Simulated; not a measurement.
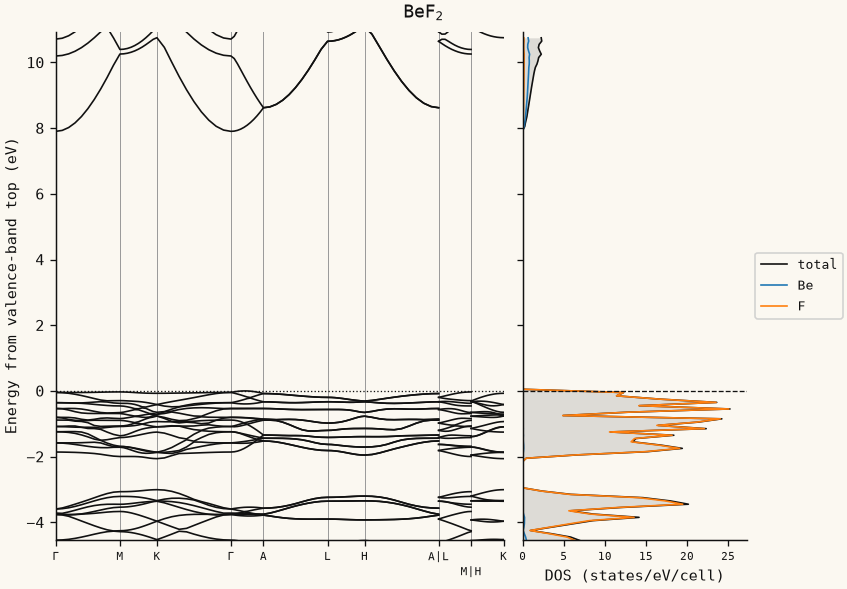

Band structure and density of states. Energies are counted from the top of the valence band. The partial curves are projected on Löwdin-orthogonalised atomic shells; they sum to less than the total at higher energies, where shells without a projector contribute.

What lattice type does the k path imply?

Answer. A hexagonal (primitive) lattice: the path Γ–M–K–Γ–A–L–H–A|L–M|H–K runs through the special points of its Brillouin zone.

System: BeF₂, space group P6_322 (No. 182), 12 atoms in the cell; a = 4.88 Å, b = 4.88 Å, c = 8.33 Å, α = 90.00°, β = 90.00°, γ = 120.00°.

DFT PBE, scalar-relativistic, plane waves, PAW, no spin polarisation, 6×6×4 k mesh.

What does the band structure say about the gap?

Answer. The bands leave a gap. The gap along this path is 7.90 eV, from the valence-band top between Γ and A to the conduction-band bottom at Γ; the smallest direct gap, between Γ and A, is only slightly larger at 7.94 eV.

Where is the tallest peak in the window, and which states make it?

Answer. The tallest peak in the window is at −0.5 eV; by projected weight it is F almost alone.

Which states form the top of the valence band?

Answer. By projected weight, the top eV of the valence band is F almost alone.

What are the direct gaps at K, M and Γ?

Answer. The direct gaps are 10.83 eV at K, 10.29 eV at M and 7.95 eV at Γ.

The structure is an invented one, so it need not be a known or stable phase.

Run time: the PBE single point behind this (12 atoms in its input) took 64 s of wall time on one thread of Intel Xeon Platinum 8375C (Ice Lake), with a peak memory of 0.8 GiB. Command: `dft run input.yaml --threads 1 --pin off --max-ram 2560MiB --backend cpu --events-out ev --progress --plain --runs-dir out`. The host was shared, and the program was a development build.
